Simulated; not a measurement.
Molecular dynamics of CH$_{4}$BCl

System: CH$_{4}$BCl.
Method: RKS BLYP-D4/6-31G*.

One setting was made poor on purpose. It belongs to a series of runs on one base structure; here: dynamics from the start.

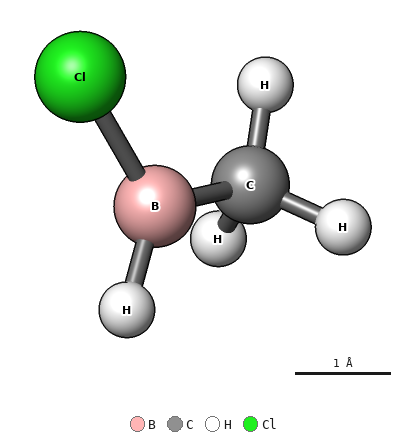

Figure 1. The structure as given in the input (ball-and-stick view, seen at a tilt).

### The input
```yaml
crystal:
  periodic: [false, false, false]
  atoms:
    - { symbol: B, position_ang: [0.031543, 0.052544, 0.019006] }
    - { symbol: C, position_ang: [0.033121, -0.015773, 1.580651] }
    - { symbol: H, position_ang: [-0.826301, -0.623459, 1.925944] }
    - { symbol: H, position_ang: [0.955469, -0.411695, 2.031853] }
    - { symbol: H, position_ang: [-0.154945, 0.998033, 1.987615] }
    - { symbol: Cl, position_ang: [1.451355, -0.435708, -0.941] }
    - { symbol: H, position_ang: [-0.909942, 0.436058, -0.617569] }
basis:
  gaussian: { orbitals: "6-31G*" }
hamiltonian:
  xc: blyp
  dispersion: d4
md:
  timestep: 2.0
  n_steps: 40
  ensemble: nvt_langevin
  temperature: 300.0
  initial_velocities: maxwell_boltzmann
  seed: 49508
  friction: 0.02
```

Launched with:
```bash
dft run input.yaml --threads 1 --pin off --max-ram 2048MiB --backend cpu --events-out ev --progress --plain --runs-dir out
```

### Log
```
Engine: dft, aarch64-unknown-linux-gnu
Functional definition: BLYP
  parameter beta = 0.0042
  parameter a = 0.04918
  parameter b = 0.132
  parameter c = 0.2533
  parameter d = 0.349
  exchange = b88_x(beta = beta)
  correlation = lyp_c(a = a, b = b, c = c, d = d)
715 factors; their error is unknown
mean field evaluation 1: about -14294.8803 eV, gradient 4.8e1 eV
mean field evaluation 2: about -14288.8715 eV, gradient 6.4e1 eV
mean field evaluation 4: about -14300.4094 eV, gradient 3.8e0 eV
mean field evaluation 8: about -14300.4528 eV, gradient 1.9e-2 eV
mean field evaluation 16: about -14300.4083 eV, gradient 1.2e-5 eV
mean field -14300.40825798 eV, -525.5303103159 hartree, gradient 1.2e-5 eV, S^2 0.000000; 0 other end points of the search recorded, 0 dependent functions left out
the calculation of the forces begins
reference -14300.40850957 eV, -525.5303195616 hartree; 16, 16 occupied and 41, 41 virtual orbitals, 715 factors
md step     0: t =     0.00 fs  T =   257.1 K  F+E_penalty+E_count = -14300.63125871 eV  E_kin = 0.232668 eV  (25 SCF iters)
these checks for a lower state are left out or cut short: starts, cluster_reference, orbital_swaps, neighbouring_geometries, increment
715 factors; their error is unknown
mean field -14300.35121495 eV, -525.5282140233 hartree, gradient 1.1e-5 eV, S^2 0.000000; 0 other end points of the search recorded, 0 dependent functions left out
[... from here on the field's lines of each further geometry are left out, up to the last ...]
md step     1: t =     2.00 fs  T =   182.0 K  F+E_penalty+E_count = -14300.57378403 eV  E_kin = 0.164689 eV  (28 SCF iters, 5 dispersion substeps)
md step     2: t =     4.00 fs  T =   160.7 K  F+E_penalty+E_count = -14300.53939456 eV  E_kin = 0.145422 eV  (28 SCF iters, 5 dispersion substeps)
md step     3: t =     6.00 fs  T =   139.1 K  F+E_penalty+E_count = -14300.52292207 eV  E_kin = 0.125846 eV  (28 SCF iters, 5 dispersion substeps)
md step     4: t =     8.00 fs  T =   102.3 K  F+E_penalty+E_count = -14300.46430538 eV  E_kin = 0.092553 eV  (28 SCF iters, 5 dispersion substeps)
md step     5: t =    10.00 fs  T =   172.7 K  F+E_penalty+E_count = -14300.49169981 eV  E_kin = 0.156270 eV  (28 SCF iters, 5 dispersion substeps)
md step     6: t =    12.00 fs  T =   209.1 K  F+E_penalty+E_count = -14300.51416309 eV  E_kin = 0.189218 eV  (28 SCF iters, 5 dispersion substeps)
md step     7: t =    14.00 fs  T =   190.3 K  F+E_penalty+E_count = -14300.52756901 eV  E_kin = 0.172155 eV  (28 SCF iters, 5 dispersion substeps)
md step     8: t =    16.00 fs  T =   211.8 K  F+E_penalty+E_count = -14300.53784694 eV  E_kin = 0.191657 eV  (29 SCF iters, 5 dispersion substeps)
md step     9: t =    18.00 fs  T =   190.2 K  F+E_penalty+E_count = -14300.51799873 eV  E_kin = 0.172083 eV  (28 SCF iters, 5 dispersion substeps)
md step    10: t =    20.00 fs  T =   181.4 K  F+E_penalty+E_count = -14300.49048282 eV  E_kin = 0.164133 eV  (28 SCF iters, 5 dispersion substeps)
md step    11: t =    22.00 fs  T =   210.2 K  F+E_penalty+E_count = -14300.49135116 eV  E_kin = 0.190150 eV  (28 SCF iters, 5 dispersion substeps)
md step    12: t =    24.00 fs  T =   287.0 K  F+E_penalty+E_count = -14300.50277129 eV  E_kin = 0.259656 eV  (28 SCF iters, 5 dispersion substeps)
md step    13: t =    26.00 fs  T =   358.9 K  F+E_penalty+E_count = -14300.53592959 eV  E_kin = 0.324718 eV  (28 SCF iters, 5 dispersion substeps)
md step    14: t =    28.00 fs  T =   416.2 K  F+E_penalty+E_count = -14300.56382715 eV  E_kin = 0.376570 eV  (28 SCF iters, 5 dispersion substeps)
md step    15: t =    30.00 fs  T =   413.3 K  F+E_penalty+E_count = -14300.53065137 eV  E_kin = 0.373918 eV  (28 SCF iters, 7 dispersion substeps)
md step    16: t =    32.00 fs  T =   339.4 K  F+E_penalty+E_count = -14300.53134318 eV  E_kin = 0.307067 eV  (28 SCF iters, 7 dispersion substeps)
md step    17: t =    34.00 fs  T =   292.0 K  F+E_penalty+E_count = -14300.48327787 eV  E_kin = 0.264232 eV  (25 SCF iters, 7 dispersion substeps)
md step    18: t =    36.00 fs  T =   290.2 K  F+E_penalty+E_count = -14300.46596640 eV  E_kin = 0.262540 eV  (29 SCF iters, 7 dispersion substeps)
md step    19: t =    38.00 fs  T =   393.9 K  F+E_penalty+E_count = -14300.53505591 eV  E_kin = 0.356366 eV  (28 SCF iters, 7 dispersion substeps)
md step    20: t =    40.00 fs  T =   326.4 K  F+E_penalty+E_count = -14300.49942953 eV  E_kin = 0.295319 eV  (27 SCF iters, 7 dispersion substeps)
md step    21: t =    42.00 fs  T =   311.6 K  F+E_penalty+E_count = -14300.49462508 eV  E_kin = 0.281950 eV  (28 SCF iters, 7 dispersion substeps)
md step    22: t =    44.00 fs  T =   280.4 K  F+E_penalty+E_count = -14300.46048098 eV  E_kin = 0.253706 eV  (28 SCF iters, 7 dispersion substeps)
md step    23: t =    46.00 fs  T =   192.9 K  F+E_penalty+E_count = -14300.39065798 eV  E_kin = 0.174542 eV  (29 SCF iters, 7 dispersion substeps)
md step    24: t =    48.00 fs  T =   259.7 K  F+E_penalty+E_count = -14300.48353431 eV  E_kin = 0.235019 eV  (28 SCF iters, 7 dispersion substeps)
md step    25: t =    50.00 fs  T =   273.4 K  F+E_penalty+E_count = -14300.52386454 eV  E_kin = 0.247406 eV  (27 SCF iters, 7 dispersion substeps)
md step    26: t =    52.00 fs  T =   327.1 K  F+E_penalty+E_count = -14300.55311624 eV  E_kin = 0.295944 eV  (27 SCF iters, 7 dispersion substeps)
md step    27: t =    54.00 fs  T =   286.1 K  F+E_penalty+E_count = -14300.57586639 eV  E_kin = 0.258904 eV  (28 SCF iters, 7 dispersion substeps)
md step    28: t =    56.00 fs  T =   289.4 K  F+E_penalty+E_count = -14300.49220910 eV  E_kin = 0.261888 eV  (28 SCF iters, 7 dispersion substeps)
md step    29: t =    58.00 fs  T =   322.9 K  F+E_penalty+E_count = -14300.48928797 eV  E_kin = 0.292130 eV  (28 SCF iters, 7 dispersion substeps)
md step    30: t =    60.00 fs  T =   332.9 K  F+E_penalty+E_count = -14300.48659496 eV  E_kin = 0.301196 eV  (28 SCF iters, 7 dispersion substeps)
md step    31: t =    62.00 fs  T =   332.5 K  F+E_penalty+E_count = -14300.47794759 eV  E_kin = 0.300888 eV  (27 SCF iters, 7 dispersion substeps)
md step    32: t =    64.00 fs  T =   296.1 K  F+E_penalty+E_count = -14300.49670080 eV  E_kin = 0.267893 eV  (28 SCF iters, 7 dispersion substeps)
md step    33: t =    66.00 fs  T =   214.0 K  F+E_penalty+E_count = -14300.45282751 eV  E_kin = 0.193588 eV  (28 SCF iters, 7 dispersion substeps)
md step    34: t =    68.00 fs  T =   232.6 K  F+E_penalty+E_count = -14300.47888186 eV  E_kin = 0.210450 eV  (28 SCF iters, 7 dispersion substeps)
md step    35: t =    70.00 fs  T =   224.6 K  F+E_penalty+E_count = -14300.48116341 eV  E_kin = 0.203220 eV  (26 SCF iters, 7 dispersion substeps)
md step    36: t =    72.00 fs  T =   235.9 K  F+E_penalty+E_count = -14300.43779046 eV  E_kin = 0.213461 eV  (29 SCF iters, 7 dispersion substeps)
md step    37: t =    74.00 fs  T =   286.7 K  F+E_penalty+E_count = -14300.54093926 eV  E_kin = 0.259447 eV  (28 SCF iters, 7 dispersion substeps)
md step    38: t =    76.00 fs  T =   208.4 K  F+E_penalty+E_count = -14300.42360328 eV  E_kin = 0.188574 eV  (28 SCF iters, 7 dispersion substeps)
md step    39: t =    78.00 fs  T =   141.8 K  F+E_penalty+E_count = -14300.40283215 eV  E_kin = 0.128341 eV  (28 SCF iters, 7 dispersion substeps)
the calculation of the forces begins
reference -14300.25760274 eV, -525.5247738380 hartree; 16, 16 occupied and 41, 41 virtual orbitals, 715 factors
715 factors; their error is unknown
mean field -14300.25735402 eV, -525.5247646978 hartree, gradient 1.1e-5 eV, S^2 0.000000; 1 other end points of the search recorded, 0 dependent functions left out
the calculation of the forces begins
reference -14300.25760274 eV, -525.5247738380 hartree; 16, 16 occupied and 41, 41 virtual orbitals, 715 factors
md step    40: t =    80.00 fs  T =   236.4 K  F+E_penalty+E_count = -14300.48466790 eV  E_kin = 0.213858 eV  (26 SCF iters, 7 dispersion substeps)
```

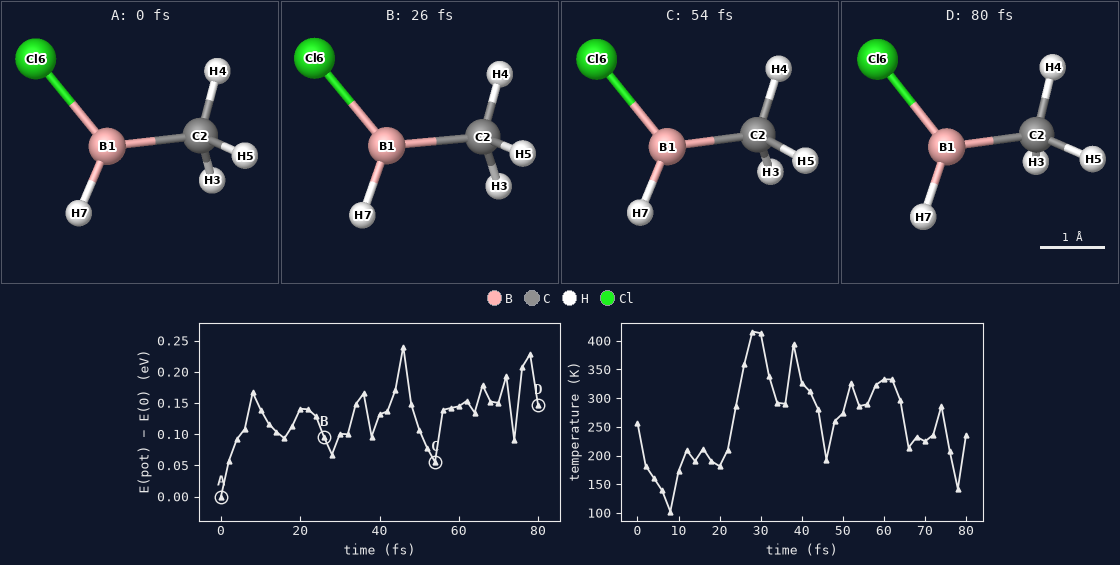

Figure 2. Frames of the molecular dynamics (ball-and-stick, seen at a tilt) above the curves, on which the letters mark them. The trajectory kept here has 41 frames over 80 fs. The temperature starts at 257 K, ranges from 102 to 416 K and averages 267 K over the second half. The potential energy ends 0.147 eV above its first value. After an unweighted best fit of the last frame on the first, the root-mean-square displacement is 0.16 Å.

```
Total energy: -14300.48491662 eV, -525.5331274689 hartree
Atom 0 at     0.121540     0.319887     0.005723 Å, force    -0.726534     0.553655    -0.435744 eV/Å
Atom 1 at     0.254096     0.646465     1.489127 Å, force     1.069333    -0.274465     1.508560 eV/Å
Atom 2 at    -0.413934    -0.065669     2.008022 Å, force    -0.391502     0.077480     0.127301 eV/Å
Atom 3 at     1.247857     0.394358     1.901130 Å, force     0.125444    -0.095004    -0.139566 eV/Å
Atom 4 at     0.062179     1.648264     1.891513 Å, force    -0.587210     0.240309    -0.335157 eV/Å
Atom 5 at     1.397877    -0.606126    -0.768841 Å, force     0.169232    -0.272322    -0.493467 eV/Å
Atom 6 at    -0.878715     0.642933    -0.595101 Å, force     0.341237    -0.229653    -0.231927 eV/Å
Dipole moment:    -0.111752     0.101582     0.246151 e Å
```

### Trajectory as extended XYZ (Å, eV, eV/Å), 14 of the 41 frames kept, from step=0 to step=40
```
7
Properties=species:S:1:pos:R:3:forces:R:3 step=0 time_fs=0.0 energy=-14300.63126 temperature=257.1
B     0.0315    0.0525    0.0190    0.0057  -0.0025  -0.0087
C     0.0331   -0.0158    1.5807   -0.0058   0.0053   0.0025
H    -0.8263   -0.6235    1.9259    0.0048   0.0010  -0.0007
H     0.9555   -0.4117    2.0319   -0.0016   0.0005   0.0003
H    -0.1549    0.9980    1.9876    0.0014  -0.0059  -0.0015
Cl    1.4514   -0.4357   -0.9410   -0.0070   0.0019   0.0047
H    -0.9099    0.4361   -0.6176    0.0025  -0.0002   0.0033
7
Properties=species:S:1:pos:R:3:forces:R:3 step=3 time_fs=6.0 energy=-14300.52292 temperature=139.1
B     0.0059    0.0239    0.0352    0.6260   0.4732  -1.1874
C     0.0402    0.0307    1.5796   -0.7213  -0.3985   0.6897
H    -0.7813   -0.5784    2.0234   -0.0372   0.0493  -0.2991
H     0.9447   -0.3608    2.0230    0.7377  -0.2465   0.0917
H    -0.1262    1.0181    2.0368   -0.0666   0.3494  -0.2647
Cl    1.4610   -0.4475   -0.9504   -0.2542  -0.0826   0.4552
H    -0.8292    0.4361   -0.7296   -0.2842  -0.1443   0.5145
7
Properties=species:S:1:pos:R:3:forces:R:3 step=6 time_fs=12.0 energy=-14300.51416 temperature=209.1
B     0.0105    0.0099    0.0301    0.4170   0.5838  -0.7204
C     0.0396    0.0656    1.6000    0.7080   0.2574   0.3667
H    -0.7845   -0.4893    2.0750   -0.1225  -0.2379  -0.0929
H     1.0180   -0.3374    1.9902   -0.7155   0.3568  -0.0622
H    -0.1145    1.1214    1.9982    0.2772  -0.7151  -0.5460
Cl    1.4699   -0.4657   -0.9560   -0.3857  -0.0369   0.5742
H    -0.8389    0.4157   -0.7281   -0.1785  -0.2080   0.4806
7
Properties=species:S:1:pos:R:3:forces:R:3 step=9 time_fs=18.0 energy=-14300.51800 temperature=190.2
B     0.0316    0.0201    0.0037    0.0782   0.0692   0.9286
C     0.0348    0.1018    1.6262    0.1378  -0.2136  -2.1240
H    -0.8146   -0.4168    2.0890   -0.0365  -0.1014   0.0730
H     0.9936   -0.2314    1.9821    0.5633  -0.4537   0.6947
H    -0.0472    1.1621    1.8550   -0.2067   0.6288   0.2453
Cl    1.4793   -0.4849   -0.9526   -0.4880   0.1446   0.4041
H    -0.9186    0.3777   -0.6240   -0.0482  -0.0739  -0.2218
7
Properties=species:S:1:pos:R:3:forces:R:3 step=12 time_fs=24.0 energy=-14300.50277 temperature=287.0
B     0.0616    0.0479   -0.0075   -0.7001  -0.3527   1.1592
C     0.0506    0.1545    1.6146    0.3961  -0.2526  -0.8195
H    -0.8344   -0.3630    2.0967    0.6001   0.4357  -0.5154
H     1.0013   -0.2267    2.0766   -0.6087   0.4041  -0.1088
H    -0.0688    1.2569    1.7969    0.0945  -0.4618   0.2482
Cl    1.4874   -0.4999   -0.9420   -0.3656   0.2466   0.2087
H    -0.9845    0.2996   -0.5809    0.5837  -0.0193  -0.1725
7
Properties=species:S:1:pos:R:3:forces:R:3 step=15 time_fs=30.0 energy=-14300.53065 temperature=413.3
B     0.0798    0.0643    0.0270    0.1770  -0.3704  -0.0591
C     0.0990    0.2262    1.5740    0.7821   0.6605  -0.1270
H    -0.7444   -0.2597    1.9920   -1.5633  -0.8331   0.4424
H     0.9316   -0.1084    2.1910    0.6908  -0.0920  -0.2235
H    -0.0886    1.2784    1.8344    0.0170   0.3851  -0.0682
Cl    1.4806   -0.5189   -0.9252   -0.1679   0.1415   0.1518
H    -0.9286    0.2638   -0.5892    0.0644   0.1083  -0.1163
7
Properties=species:S:1:pos:R:3:forces:R:3 step=18 time_fs=36.0 energy=-14300.46597 temperature=290.2
B     0.0927    0.0647    0.0569   -0.0393   0.0722  -1.4972
C     0.1531    0.2908    1.5502   -1.4789  -0.3822   2.3351
H    -0.8040   -0.2728    1.9439    1.3536   0.7479  -0.3159
H     1.0115    0.0149    2.1971   -0.0594  -0.2887  -0.5688
H    -0.0608    1.3431    1.8317   -0.1997   0.0210  -0.2806
Cl    1.4646   -0.5377   -0.8983    0.2060  -0.1376  -0.0432
H    -0.8932    0.2890   -0.6204    0.2176  -0.0326   0.3706
7
Properties=species:S:1:pos:R:3:forces:R:3 step=22 time_fs=44.0 energy=-14300.46048 temperature=280.4
B     0.1192    0.0927    0.0398   -0.7630   0.9880   0.5883
C     0.1917    0.3669    1.5822   -1.1162  -0.3838  -0.6764
H    -0.6884   -0.2879    1.9218    0.9220   0.6485   0.2757
H     1.1584    0.0620    2.0224   -0.3835   0.3144   0.3393
H    -0.1326    1.4406    1.7395    0.4453  -0.8212   0.2716
Cl    1.4498   -0.5524   -0.8525    0.8199  -0.5480  -0.6767
H    -0.8773    0.4071   -0.5595    0.0754  -0.1978  -0.1218
7
Properties=species:S:1:pos:R:3:forces:R:3 step=25 time_fs=50.0 energy=-14300.52386 temperature=273.4
B     0.1182    0.1434    0.0444   -0.7594   0.5707   0.5266
C     0.2009    0.4010    1.5848    0.4425  -0.8543  -1.3294
H    -0.5688   -0.2033    2.0377   -0.6024  -0.5804   0.6046
H     1.1785    0.1497    1.9753    0.4157   0.0394   0.5612
H    -0.0875    1.4112    1.7580   -0.1763   1.3661   0.4574
Cl    1.4442   -0.5606   -0.8272    0.6288  -0.4098  -0.5980
H    -0.8698    0.4666   -0.5559    0.0511  -0.1317  -0.2224
7
Properties=species:S:1:pos:R:3:forces:R:3 step=28 time_fs=56.0 energy=-14300.49221 temperature=289.4
B     0.0949    0.2093    0.0581    0.0803  -0.5667  -0.8978
C     0.2183    0.4300    1.5629    0.4004   0.8996   2.7229
H    -0.5304   -0.1586    2.1989    0.5047   0.5323  -0.7966
H     1.2352    0.2678    2.0674   -0.9610  -0.1349  -0.8687
H    -0.0037    1.5240    1.8078   -0.1262  -0.8425  -0.2660
Cl    1.4452   -0.5773   -0.8130   -0.0159   0.0537  -0.1326
H    -0.8576    0.4732   -0.6346    0.1177   0.0586   0.2388
7
Properties=species:S:1:pos:R:3:forces:R:3 step=31 time_fs=62.0 energy=-14300.47795 temperature=332.5
B     0.0602    0.2607    0.0340    1.5293  -1.1079   0.1395
C     0.2591    0.5013    1.5691   -1.1110   0.8897  -1.0610
H    -0.4614   -0.0656    2.1362   -0.8649  -0.4107   0.4469
H     1.2046    0.2947    1.9998    1.4568  -0.3395   0.1903
H     0.0263    1.5572    1.7462   -0.1853   0.3969   0.3185
Cl    1.4375   -0.5894   -0.7978   -0.2915   0.2170  -0.0603
H    -0.8404    0.4540   -0.6982   -0.5334   0.3544   0.0263
7
Properties=species:S:1:pos:R:3:forces:R:3 step=34 time_fs=68.0 energy=-14300.47888 temperature=232.6
B     0.0512    0.2771   -0.0048    0.6129  -0.2475   0.4016
C     0.2778    0.5699    1.5571   -0.2935  -0.5520  -0.5408
H    -0.4981   -0.0487    2.0924    0.4787   0.1952  -0.0881
H     1.3237    0.2670    1.9053   -1.2456   0.5698  -0.2324
H    -0.0091    1.6143    1.7958    0.3559  -0.0810   0.1426
Cl    1.4234   -0.5980   -0.7812   -0.2810   0.0805  -0.2446
H    -0.9004    0.4976   -0.7407    0.3726   0.0351   0.5618
7
Properties=species:S:1:pos:R:3:forces:R:3 step=37 time_fs=74.0 energy=-14300.54094 temperature=286.7
B     0.0780    0.2925   -0.0166    0.3028   0.4566   0.9703
C     0.2688    0.6115    1.5208    0.0766   0.0260  -0.0116
H    -0.4374   -0.0523    2.0487   -0.2069  -0.1403   0.1623
H     1.2755    0.3222    1.8611    0.0065   0.1144   0.1091
H     0.0357    1.6321    1.9036   -0.0188  -0.2302  -0.4299
Cl    1.4093   -0.6060   -0.7693   -0.1183  -0.1216  -0.4606
H    -0.8980    0.5960   -0.6259   -0.0420  -0.1049  -0.3397
7
Properties=species:S:1:pos:R:3:forces:R:3 step=40 time_fs=80.0 energy=-14300.48467 temperature=236.4
B     0.1215    0.3199    0.0057   -0.7265   0.5537  -0.4357
C     0.2541    0.6465    1.4891    1.0693  -0.2745   1.5086
H    -0.4139   -0.0657    2.0080   -0.3915   0.0775   0.1273
H     1.2479    0.3944    1.9011    0.1254  -0.0950  -0.1396
H     0.0622    1.6483    1.8915   -0.5872   0.2403  -0.3352
Cl    1.3979   -0.6061   -0.7688    0.1692  -0.2723  -0.4935
H    -0.8787    0.6429   -0.5951    0.3412  -0.2297  -0.2319
```

### Summary

| quantity | value |
| --- | --- |
| outcome | finished |
| mean temperature over the second half | 267 K |
| trajectory | 40 steps, 80 fs |
| ensemble | nvt_langevin |
| temperature in the input | 300.0 K |
| time step | 2.0 fs |
| potential energy (last step) | −14300.4849 eV |
| mean-field energy (last step) | −14300.2576 eV |
| largest force (length of the vector) (last step) | 1.869 eV/Å |
| hardware | 1 thread of Arm Neoverse V1, 24 GiB of memory available, shared host |
| wall time | 50 s |
| peak memory | 0.097 GiB |

### Remarks

A deliberately poor setting: time step. So short a trajectory is not equilibrated. The logged temperature at the start can lie below the typed one, since it is counted over all degrees of freedom.
